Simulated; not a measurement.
**CH$_{4}$ClFSi: molecular dynamics (part 1 of 3)**

- system: CH$_{4}$ClFSi
- method: RKS PBE0-D4/def2-SVP

It belongs to a series of runs on one base structure; here: dynamics from the start.

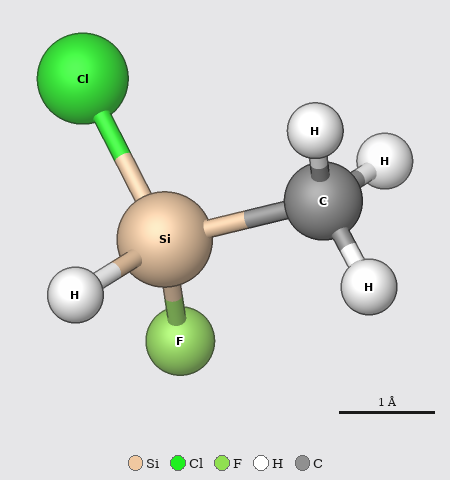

*The input geometry (ball-and-stick view, seen at a tilt).*

Bond lengths as drawn: Cl–Si 2.06 Å, C–H 1.10 Å, C–Si 1.85 Å, F–Si 1.62 Å and H–Si 1.48 Å.

## Input file
```yaml
crystal:
  periodic: [false, false, false]
  atoms:
    - { symbol: Si, position_ang: [-0.061081, 0.005717, 0.011075] }
    - { symbol: Cl, position_ang: [0.408701, -0.205023, 2.004831] }
    - { symbol: F, position_ang: [1.329636, 0.228911, -0.791174] }
    - { symbol: H, position_ang: [-0.870684, 1.237604, -0.15036] }
    - { symbol: C, position_ang: [-0.882302, -1.531627, -0.609039] }
    - { symbol: H, position_ang: [-1.820754, -1.714295, -0.06385] }
    - { symbol: H, position_ang: [-1.11408, -1.438649, -1.681501] }
    - { symbol: H, position_ang: [-0.224736, -2.402638, -0.466983] }
basis:
  gaussian: { orbitals: def2-SVP }
hamiltonian:
  xc: pbe0
  dispersion: d4
md:
  timestep: 0.5
  n_steps: 250
  ensemble: nvt_langevin
  temperature: 1000.0
  initial_velocities: maxwell_boltzmann
  seed: 12181
  friction: 0.005
```

Launch command:
```bash
dft run input.yaml --threads 2 --pin off --max-ram 3072MiB --backend cpu --events-out ev --progress --plain --runs-dir out
```

## What the program printed
```
Engine: dft, aarch64-unknown-linux-gnu
Functional definition: PBE0
  parameter a = 0.25
  parameter kappa = 0.804
  parameter beta = 0.06672455060314922
  exchange = (1 - a)*pbe_x(kappa = kappa, mu = beta*pi^2/3) + a*exact_x
  correlation = pbe_c(beta = beta)
860 factors; integrals over basis functions are off by at most 3.5e-4 eV
mean field evaluation 1: about -24197.5000 eV, gradient 4.6e1 eV
mean field evaluation 2: about -24195.7178 eV, gradient 5.5e1 eV
mean field evaluation 4: about -24202.0269 eV, gradient 1.8e0 eV
mean field evaluation 8: about -24202.0391 eV, gradient 6.9e-2 eV
mean field evaluation 16: about -24202.0391 eV, gradient 1.5e-5 eV
mean field -24202.03907039 eV, -889.4085311055 hartree, gradient 1.5e-5 eV, S^2 0.000000; 0 other end points of the search recorded, 0 dependent functions left out
the calculation of the forces begins
reference -24202.03909351 eV, -889.4085319554 hartree; 25, 25 occupied and 59, 59 virtual orbitals, 860 factors
md step     0: t =     0.00 fs  T =   875.0 K  F+E_penalty+E_count = -24202.17579986 eV  E_kin = 0.904820 eV  (25 SCF iters)
these checks for a lower state are left out or cut short: starts, cluster_reference, orbital_swaps, neighbouring_geometries, increment
860 factors; integrals over basis functions are off by at most 3.4e-4 eV
mean field -24202.02169086 eV, -889.4078924194 hartree, gradient 7.2e-5 eV, S^2 0.000000; 0 other end points of the search recorded, 0 dependent functions left out
the calculation of the forces begins
reference -24202.02171393 eV, -889.4078932673 hartree; 25, 25 occupied and 59, 59 virtual orbitals, 860 factors
md step     1: t =     0.50 fs  T =   864.5 K  F+E_penalty+E_count = -24202.15841668 eV  E_kin = 0.894003 eV  (25 SCF iters, 3 dispersion substeps)
[... from here on the SCF iterations and repeated set-up lines of each step are left out, up to the last step ...]
md step     2: t =     1.00 fs  T =   807.4 K  F+E_penalty+E_count = -24202.10942865 eV  E_kin = 0.834966 eV  (25 SCF iters, 3 dispersion substeps)
md step     3: t =     1.50 fs  T =   751.3 K  F+E_penalty+E_count = -24202.03813765 eV  E_kin = 0.776860 eV  (25 SCF iters, 3 dispersion substeps)
md step     4: t =     2.00 fs  T =   674.8 K  F+E_penalty+E_count = -24201.95949958 eV  E_kin = 0.697769 eV  (25 SCF iters, 3 dispersion substeps)
md step     5: t =     2.50 fs  T =   649.6 K  F+E_penalty+E_count = -24201.88825818 eV  E_kin = 0.671717 eV  (25 SCF iters, 3 dispersion substeps)
md step     6: t =     3.00 fs  T =   612.6 K  F+E_penalty+E_count = -24201.83434913 eV  E_kin = 0.633522 eV  (25 SCF iters, 3 dispersion substeps)
md step     7: t =     3.50 fs  T =   585.6 K  F+E_penalty+E_count = -24201.80530394 eV  E_kin = 0.605542 eV  (25 SCF iters, 3 dispersion substeps)
md step     8: t =     4.00 fs  T =   607.0 K  F+E_penalty+E_count = -24201.79443440 eV  E_kin = 0.627637 eV  (25 SCF iters, 3 dispersion substeps)
md step     9: t =     4.50 fs  T =   598.9 K  F+E_penalty+E_count = -24201.79073493 eV  E_kin = 0.619297 eV  (25 SCF iters, 3 dispersion substeps)
md step    10: t =     5.00 fs  T =   546.9 K  F+E_penalty+E_count = -24201.78889001 eV  E_kin = 0.565518 eV  (25 SCF iters, 3 dispersion substeps)
md step    11: t =     5.50 fs  T =   583.3 K  F+E_penalty+E_count = -24201.78007546 eV  E_kin = 0.603165 eV  (25 SCF iters, 3 dispersion substeps)
md step    12: t =     6.00 fs  T =   543.8 K  F+E_penalty+E_count = -24201.75604465 eV  E_kin = 0.562290 eV  (25 SCF iters, 3 dispersion substeps)
md step    13: t =     6.50 fs  T =   506.4 K  F+E_penalty+E_count = -24201.71377467 eV  E_kin = 0.523685 eV  (25 SCF iters, 3 dispersion substeps)
md step    14: t =     7.00 fs  T =   443.8 K  F+E_penalty+E_count = -24201.65466194 eV  E_kin = 0.458921 eV  (25 SCF iters, 3 dispersion substeps)
md step    15: t =     7.50 fs  T =   387.8 K  F+E_penalty+E_count = -24201.58512624 eV  E_kin = 0.401046 eV  (25 SCF iters, 3 dispersion substeps)
md step    16: t =     8.00 fs  T =   329.6 K  F+E_penalty+E_count = -24201.51731246 eV  E_kin = 0.340813 eV  (25 SCF iters, 3 dispersion substeps)
md step    17: t =     8.50 fs  T =   273.1 K  F+E_penalty+E_count = -24201.46338006 eV  E_kin = 0.282451 eV  (25 SCF iters, 3 dispersion substeps)
md step    18: t =     9.00 fs  T =   250.9 K  F+E_penalty+E_count = -24201.43032562 eV  E_kin = 0.259462 eV  (26 SCF iters, 3 dispersion substeps)
md step    19: t =     9.50 fs  T =   255.8 K  F+E_penalty+E_count = -24201.42200124 eV  E_kin = 0.264502 eV  (26 SCF iters, 3 dispersion substeps)
md step    20: t =    10.00 fs  T =   288.3 K  F+E_penalty+E_count = -24201.43438174 eV  E_kin = 0.298175 eV  (25 SCF iters, 3 dispersion substeps)
md step    21: t =    10.50 fs  T =   313.1 K  F+E_penalty+E_count = -24201.46350558 eV  E_kin = 0.323733 eV  (25 SCF iters, 3 dispersion substeps)
md step    22: t =    11.00 fs  T =   313.8 K  F+E_penalty+E_count = -24201.49838163 eV  E_kin = 0.324510 eV  (25 SCF iters, 3 dispersion substeps)
md step    23: t =    11.50 fs  T =   370.4 K  F+E_penalty+E_count = -24201.53335896 eV  E_kin = 0.383017 eV  (25 SCF iters, 3 dispersion substeps)
md step    24: t =    12.00 fs  T =   422.4 K  F+E_penalty+E_count = -24201.56945272 eV  E_kin = 0.436792 eV  (25 SCF iters, 3 dispersion substeps)
md step    25: t =    12.50 fs  T =   462.4 K  F+E_penalty+E_count = -24201.60736878 eV  E_kin = 0.478138 eV  (25 SCF iters, 3 dispersion substeps)
md step    26: t =    13.00 fs  T =   481.8 K  F+E_penalty+E_count = -24201.64680762 eV  E_kin = 0.498223 eV  (26 SCF iters, 3 dispersion substeps)
md step    27: t =    13.50 fs  T =   513.8 K  F+E_penalty+E_count = -24201.68772158 eV  E_kin = 0.531320 eV  (26 SCF iters, 3 dispersion substeps)
md step    28: t =    14.00 fs  T =   569.4 K  F+E_penalty+E_count = -24201.72960854 eV  E_kin = 0.588808 eV  (26 SCF iters, 3 dispersion substeps)
md step    29: t =    14.50 fs  T =   596.9 K  F+E_penalty+E_count = -24201.76789560 eV  E_kin = 0.617215 eV  (25 SCF iters, 3 dispersion substeps)
md step    30: t =    15.00 fs  T =   645.4 K  F+E_penalty+E_count = -24201.80083940 eV  E_kin = 0.667386 eV  (25 SCF iters, 3 dispersion substeps)
md step    31: t =    15.50 fs  T =   653.4 K  F+E_penalty+E_count = -24201.82384663 eV  E_kin = 0.675648 eV  (25 SCF iters, 3 dispersion substeps)
md step    32: t =    16.00 fs  T =   651.9 K  F+E_penalty+E_count = -24201.83307683 eV  E_kin = 0.674160 eV  (25 SCF iters, 3 dispersion substeps)
md step    33: t =    16.50 fs  T =   648.0 K  F+E_penalty+E_count = -24201.83157115 eV  E_kin = 0.670050 eV  (25 SCF iters, 3 dispersion substeps)
md step    34: t =    17.00 fs  T =   626.4 K  F+E_penalty+E_count = -24201.82515299 eV  E_kin = 0.647793 eV  (25 SCF iters, 3 dispersion substeps)
md step    35: t =    17.50 fs  T =   611.4 K  F+E_penalty+E_count = -24201.81748235 eV  E_kin = 0.632254 eV  (25 SCF iters, 3 dispersion substeps)
md step    36: t =    18.00 fs  T =   604.2 K  F+E_penalty+E_count = -24201.81319326 eV  E_kin = 0.624837 eV  (25 SCF iters, 3 dispersion substeps)
md step    37: t =    18.50 fs  T =   592.6 K  F+E_penalty+E_count = -24201.81498464 eV  E_kin = 0.612839 eV  (25 SCF iters, 3 dispersion substeps)
md step    38: t =    19.00 fs  T =   640.2 K  F+E_penalty+E_count = -24201.82597984 eV  E_kin = 0.661975 eV  (25 SCF iters, 3 dispersion substeps)
md step    39: t =    19.50 fs  T =   666.6 K  F+E_penalty+E_count = -24201.84687733 eV  E_kin = 0.689284 eV  (25 SCF iters, 3 dispersion substeps)
md step    40: t =    20.00 fs  T =   673.6 K  F+E_penalty+E_count = -24201.87474575 eV  E_kin = 0.696516 eV  (26 SCF iters, 3 dispersion substeps)
md step    41: t =    20.50 fs  T =   683.4 K  F+E_penalty+E_count = -24201.90488366 eV  E_kin = 0.706642 eV  (28 SCF iters, 3 dispersion substeps)
md step    42: t =    21.00 fs  T =   720.7 K  F+E_penalty+E_count = -24201.92363523 eV  E_kin = 0.745218 eV  (28 SCF iters, 3 dispersion substeps)
md step    43: t =    21.50 fs  T =   738.4 K  F+E_penalty+E_count = -24201.91822029 eV  E_kin = 0.763591 eV  (28 SCF iters, 3 dispersion substeps)
md step    44: t =    22.00 fs  T =   693.1 K  F+E_penalty+E_count = -24201.88587525 eV  E_kin = 0.716766 eV  (28 SCF iters, 3 dispersion substeps)
md step    45: t =    22.50 fs  T =   627.3 K  F+E_penalty+E_count = -24201.83417557 eV  E_kin = 0.648689 eV  (28 SCF iters, 3 dispersion substeps)
md step    46: t =    23.00 fs  T =   563.6 K  F+E_penalty+E_count = -24201.77242896 eV  E_kin = 0.582814 eV  (28 SCF iters, 3 dispersion substeps)
md step    47: t =    23.50 fs  T =   520.2 K  F+E_penalty+E_count = -24201.71011199 eV  E_kin = 0.537956 eV  (29 SCF iters, 3 dispersion substeps)
md step    48: t =    24.00 fs  T =   453.3 K  F+E_penalty+E_count = -24201.65770110 eV  E_kin = 0.468777 eV  (29 SCF iters, 3 dispersion substeps)
md step    49: t =    24.50 fs  T =   414.9 K  F+E_penalty+E_count = -24201.62241324 eV  E_kin = 0.429018 eV  (29 SCF iters, 3 dispersion substeps)
md step    50: t =    25.00 fs  T =   412.3 K  F+E_penalty+E_count = -24201.60784499 eV  E_kin = 0.426402 eV  (29 SCF iters, 3 dispersion substeps)
md step    51: t =    25.50 fs  T =   438.7 K  F+E_penalty+E_count = -24201.60879069 eV  E_kin = 0.453644 eV  (29 SCF iters, 3 dispersion substeps)
md step    52: t =    26.00 fs  T =   419.9 K  F+E_penalty+E_count = -24201.61782390 eV  E_kin = 0.434248 eV  (28 SCF iters, 3 dispersion substeps)
md step    53: t =    26.50 fs  T =   419.5 K  F+E_penalty+E_count = -24201.62941274 eV  E_kin = 0.433804 eV  (29 SCF iters, 3 dispersion substeps)
md step    54: t =    27.00 fs  T =   402.3 K  F+E_penalty+E_count = -24201.63780553 eV  E_kin = 0.416052 eV  (29 SCF iters, 3 dispersion substeps)
md step    55: t =    27.50 fs  T =   383.2 K  F+E_penalty+E_count = -24201.64210649 eV  E_kin = 0.396282 eV  (28 SCF iters, 3 dispersion substeps)
md step    56: t =    28.00 fs  T =   367.4 K  F+E_penalty+E_count = -24201.64247273 eV  E_kin = 0.379956 eV  (28 SCF iters, 3 dispersion substeps)
md step    57: t =    28.50 fs  T =   384.7 K  F+E_penalty+E_count = -24201.63877312 eV  E_kin = 0.397837 eV  (29 SCF iters, 3 dispersion substeps)
md step    58: t =    29.00 fs  T =   371.5 K  F+E_penalty+E_count = -24201.62792015 eV  E_kin = 0.384199 eV  (29 SCF iters, 3 dispersion substeps)
md step    59: t =    29.50 fs  T =   343.6 K  F+E_penalty+E_count = -24201.61027722 eV  E_kin = 0.355272 eV  (26 SCF iters, 3 dispersion substeps)
md step    60: t =    30.00 fs  T =   325.1 K  F+E_penalty+E_count = -24201.59068602 eV  E_kin = 0.336154 eV  (29 SCF iters, 3 dispersion substeps)
md step    61: t =    30.50 fs  T =   302.8 K  F+E_penalty+E_count = -24201.57432869 eV  E_kin = 0.313069 eV  (29 SCF iters, 3 dispersion substeps)
md step    62: t =    31.00 fs  T =   297.5 K  F+E_penalty+E_count = -24201.56419473 eV  E_kin = 0.307664 eV  (29 SCF iters, 3 dispersion substeps)
md step    63: t =    31.50 fs  T =   285.3 K  F+E_penalty+E_count = -24201.56126925 eV  E_kin = 0.294985 eV  (28 SCF iters, 3 dispersion substeps)
md step    64: t =    32.00 fs  T =   296.0 K  F+E_penalty+E_count = -24201.56640389 eV  E_kin = 0.306080 eV  (28 SCF iters, 3 dispersion substeps)
md step    65: t =    32.50 fs  T =   310.2 K  F+E_penalty+E_count = -24201.57900705 eV  E_kin = 0.320738 eV  (28 SCF iters, 3 dispersion substeps)
md step    66: t =    33.00 fs  T =   334.5 K  F+E_penalty+E_count = -24201.60323279 eV  E_kin = 0.345909 eV  (25 SCF iters, 3 dispersion substeps)
md step    67: t =    33.50 fs  T =   350.3 K  F+E_penalty+E_count = -24201.64033991 eV  E_kin = 0.362236 eV  (25 SCF iters, 3 dispersion substeps)
md step    68: t =    34.00 fs  T =   412.2 K  F+E_penalty+E_count = -24201.68555961 eV  E_kin = 0.426220 eV  (25 SCF iters, 3 dispersion substeps)
md step    69: t =    34.50 fs  T =   455.6 K  F+E_penalty+E_count = -24201.73326486 eV  E_kin = 0.471112 eV  (25 SCF iters, 3 dispersion substeps)
md step    70: t =    35.00 fs  T =   506.4 K  F+E_penalty+E_count = -24201.77532603 eV  E_kin = 0.523635 eV  (25 SCF iters, 3 dispersion substeps)
md step    71: t =    35.50 fs  T =   544.0 K  F+E_penalty+E_count = -24201.80412350 eV  E_kin = 0.562490 eV  (25 SCF iters, 3 dispersion substeps)
md step    72: t =    36.00 fs  T =   556.8 K  F+E_penalty+E_count = -24201.81599877 eV  E_kin = 0.575737 eV  (25 SCF iters, 3 dispersion substeps)
md step    73: t =    36.50 fs  T =   583.6 K  F+E_penalty+E_count = -24201.81250551 eV  E_kin = 0.603446 eV  (25 SCF iters, 3 dispersion substeps)
md step    74: t =    37.00 fs  T =   590.9 K  F+E_penalty+E_count = -24201.79992626 eV  E_kin = 0.611016 eV  (25 SCF iters, 3 dispersion substeps)
md step    75: t =    37.50 fs  T =   583.2 K  F+E_penalty+E_count = -24201.78364030 eV  E_kin = 0.603125 eV  (25 SCF iters, 3 dispersion substeps)
md step    76: t =    38.00 fs  T =   605.3 K  F+E_penalty+E_count = -24201.76680518 eV  E_kin = 0.625885 eV  (25 SCF iters, 3 dispersion substeps)
md step    77: t =    38.50 fs  T =   594.1 K  F+E_penalty+E_count = -24201.75201901 eV  E_kin = 0.614306 eV  (25 SCF iters, 3 dispersion substeps)
md step    78: t =    39.00 fs  T =   572.9 K  F+E_penalty+E_count = -24201.74012412 eV  E_kin = 0.592400 eV  (25 SCF iters, 3 dispersion substeps)
md step    79: t =    39.50 fs  T =   582.0 K  F+E_penalty+E_count = -24201.73649364 eV  E_kin = 0.601816 eV  (26 SCF iters, 3 dispersion substeps)
md step    80: t =    40.00 fs  T =   591.9 K  F+E_penalty+E_count = -24201.73951076 eV  E_kin = 0.612073 eV  (25 SCF iters, 3 dispersion substeps)
md step    81: t =    40.50 fs  T =   577.0 K  F+E_penalty+E_count = -24201.74469265 eV  E_kin = 0.596654 eV  (25 SCF iters, 3 dispersion substeps)
md step    82: t =    41.00 fs  T =   584.8 K  F+E_penalty+E_count = -24201.75005356 eV  E_kin = 0.604735 eV  (25 SCF iters, 3 dispersion substeps)
md step    83: t =    41.50 fs  T =   570.2 K  F+E_penalty+E_count = -24201.75070854 eV  E_kin = 0.589586 eV  (25 SCF iters, 3 dispersion substeps)
md step    84: t =    42.00 fs  T =   570.3 K  F+E_penalty+E_count = -24201.74286799 eV  E_kin = 0.589733 eV  (25 SCF iters, 3 dispersion substeps)
md step    85: t =    42.50 fs  T =   567.4 K  F+E_penalty+E_count = -24201.72613302 eV  E_kin = 0.586780 eV  (25 SCF iters, 3 dispersion substeps)
md step    86: t =    43.00 fs  T =   547.8 K  F+E_penalty+E_count = -24201.70154916 eV  E_kin = 0.566506 eV  (25 SCF iters, 3 dispersion substeps)
md step    87: t =    43.50 fs  T =   553.9 K  F+E_penalty+E_count = -24201.67219176 eV  E_kin = 0.572756 eV  (25 SCF iters, 3 dispersion substeps)
md step    88: t =    44.00 fs  T =   501.9 K  F+E_penalty+E_count = -24201.64390509 eV  E_kin = 0.519049 eV  (25 SCF iters, 3 dispersion substeps)
md step    89: t =    44.50 fs  T =   475.6 K  F+E_penalty+E_count = -24201.61841859 eV  E_kin = 0.491819 eV  (25 SCF iters, 3 dispersion substeps)
md step    90: t =    45.00 fs  T =   446.6 K  F+E_penalty+E_count = -24201.59678641 eV  E_kin = 0.461862 eV  (25 SCF iters, 3 dispersion substeps)
md step    91: t =    45.50 fs  T =   397.1 K  F+E_penalty+E_count = -24201.57974150 eV  E_kin = 0.410676 eV  (25 SCF iters, 3 dispersion substeps)
md step    92: t =    46.00 fs  T =   364.1 K  F+E_penalty+E_count = -24201.56131099 eV  E_kin = 0.376486 eV  (25 SCF iters, 3 dispersion substeps)
md step    93: t =    46.50 fs  T =   346.2 K  F+E_penalty+E_count = -24201.53938206 eV  E_kin = 0.358034 eV  (25 SCF iters, 3 dispersion substeps)
md step    94: t =    47.00 fs  T =   319.7 K  F+E_penalty+E_count = -24201.51198853 eV  E_kin = 0.330574 eV  (25 SCF iters, 3 dispersion substeps)
md step    95: t =    47.50 fs  T =   293.2 K  F+E_penalty+E_count = -24201.48445774 eV  E_kin = 0.303240 eV  (25 SCF iters, 3 dispersion substeps)
md step    96: t =    48.00 fs  T =   292.2 K  F+E_penalty+E_count = -24201.46448115 eV  E_kin = 0.302170 eV  (25 SCF iters, 3 dispersion substeps)
md step    97: t =    48.50 fs  T =   285.6 K  F+E_penalty+E_count = -24201.45664171 eV  E_kin = 0.295353 eV  (25 SCF iters, 3 dispersion substeps)
md step    98: t =    49.00 fs  T =   327.3 K  F+E_penalty+E_count = -24201.46313476 eV  E_kin = 0.338473 eV  (26 SCF iters, 3 dispersion substeps)
md step    99: t =    49.50 fs  T =   367.8 K  F+E_penalty+E_count = -24201.48290441 eV  E_kin = 0.380375 eV  (26 SCF iters, 3 dispersion substeps)
md step   100: t =    50.00 fs  T =   409.0 K  F+E_penalty+E_count = -24201.51498828 eV  E_kin = 0.422979 eV  (26 SCF iters, 3 dispersion substeps)
md step   101: t =    50.50 fs  T =   442.2 K  F+E_penalty+E_count = -24201.55628353 eV  E_kin = 0.457276 eV  (26 SCF iters, 3 dispersion substeps)
md step   102: t =    51.00 fs  T =   468.6 K  F+E_penalty+E_count = -24201.60382041 eV  E_kin = 0.484527 eV  (26 SCF iters, 3 dispersion substeps)
md step   103: t =    51.50 fs  T =   532.4 K  F+E_penalty+E_count = -24201.65463488 eV  E_kin = 0.550586 eV  (26 SCF iters, 3 dispersion substeps)
md step   104: t =    52.00 fs  T =   589.6 K  F+E_penalty+E_count = -24201.70264107 eV  E_kin = 0.609650 eV  (25 SCF iters, 3 dispersion substeps)
md step   105: t =    52.50 fs  T =   626.1 K  F+E_penalty+E_count = -24201.73866950 eV  E_kin = 0.647401 eV  (25 SCF iters, 3 dispersion substeps)
md step   106: t =    53.00 fs  T =   648.2 K  F+E_penalty+E_count = -24201.75636701 eV  E_kin = 0.670332 eV  (25 SCF iters, 3 dispersion substeps)
md step   107: t =    53.50 fs  T =   646.5 K  F+E_penalty+E_count = -24201.75227745 eV  E_kin = 0.668549 eV  (25 SCF iters, 3 dispersion substeps)
md step   108: t =    54.00 fs  T =   620.2 K  F+E_penalty+E_count = -24201.72962639 eV  E_kin = 0.641323 eV  (25 SCF iters, 3 dispersion substeps)
md step   109: t =    54.50 fs  T =   623.5 K  F+E_penalty+E_count = -24201.70353888 eV  E_kin = 0.644770 eV  (25 SCF iters, 3 dispersion substeps)
md step   110: t =    55.00 fs  T =   606.2 K  F+E_penalty+E_count = -24201.69190167 eV  E_kin = 0.626888 eV  (25 SCF iters, 3 dispersion substeps)
md step   111: t =    55.50 fs  T =   637.3 K  F+E_penalty+E_count = -24201.70389154 eV  E_kin = 0.659020 eV  (25 SCF iters, 3 dispersion substeps)
md step   112: t =    56.00 fs  T =   689.8 K  F+E_penalty+E_count = -24201.73784338 eV  E_kin = 0.713305 eV  (25 SCF iters, 3 dispersion substeps)
md step   113: t =    56.50 fs  T =   680.1 K  F+E_penalty+E_count = -24201.78317446 eV  E_kin = 0.703264 eV  (25 SCF iters, 3 dispersion substeps)
md step   114: t =    57.00 fs  T =   706.8 K  F+E_penalty+E_count = -24201.82246679 eV  E_kin = 0.730932 eV  (25 SCF iters, 3 dispersion substeps)
md step   115: t =    57.50 fs  T =   759.2 K  F+E_penalty+E_count = -24201.84561646 eV  E_kin = 0.785030 eV  (25 SCF iters, 3 dispersion substeps)
md step   116: t =    58.00 fs  T =   796.3 K  F+E_penalty+E_count = -24201.85208949 eV  E_kin = 0.823458 eV  (25 SCF iters, 3 dispersion substeps)
md step   117: t =    58.50 fs  T =   825.5 K  F+E_penalty+E_count = -24201.84151027 eV  E_kin = 0.853624 eV  (25 SCF iters, 3 dispersion substeps)
md step   118: t =    59.00 fs  T =   831.1 K  F+E_penalty+E_count = -24201.81617292 eV  E_kin = 0.859449 eV  (25 SCF iters, 3 dispersion substeps)
md step   119: t =    59.50 fs  T =   776.9 K  F+E_penalty+E_count = -24201.78156759 eV  E_kin = 0.803405 eV  (25 SCF iters, 3 dispersion substeps)
md step   120: t =    60.00 fs  T =   714.2 K  F+E_penalty+E_count = -24201.74388343 eV  E_kin = 0.738497 eV  (25 SCF iters, 3 dispersion substeps)
md step   121: t =    60.50 fs  T =   679.2 K  F+E_penalty+E_count = -24201.70876714 eV  E_kin = 0.702340 eV  (26 SCF iters, 3 dispersion substeps)
md step   122: t =    61.00 fs  T =   655.7 K  F+E_penalty+E_count = -24201.68082287 eV  E_kin = 0.678009 eV  (25 SCF iters, 3 dispersion substeps)
md step   123: t =    61.50 fs  T =   654.2 K  F+E_penalty+E_count = -24201.66435877 eV  E_kin = 0.676532 eV  (28 SCF iters, 3 dispersion substeps)
md step   124: t =    62.00 fs  T =   624.3 K  F+E_penalty+E_count = -24201.66099387 eV  E_kin = 0.645610 eV  (28 SCF iters, 3 dispersion substeps)
md step   125: t =    62.50 fs  T =   638.1 K  F+E_penalty+E_count = -24201.66828166 eV  E_kin = 0.659855 eV  (28 SCF iters, 3 dispersion substeps)
```

Cost: the PBE0-D4/def2-SVP dynamics run behind this (8 atoms in its input) took 6.7 min (wall time) on 2 threads of Arm Neoverse V1, with a peak memory of 0.16 GiB. The host was shared with other jobs. The program was a development build.
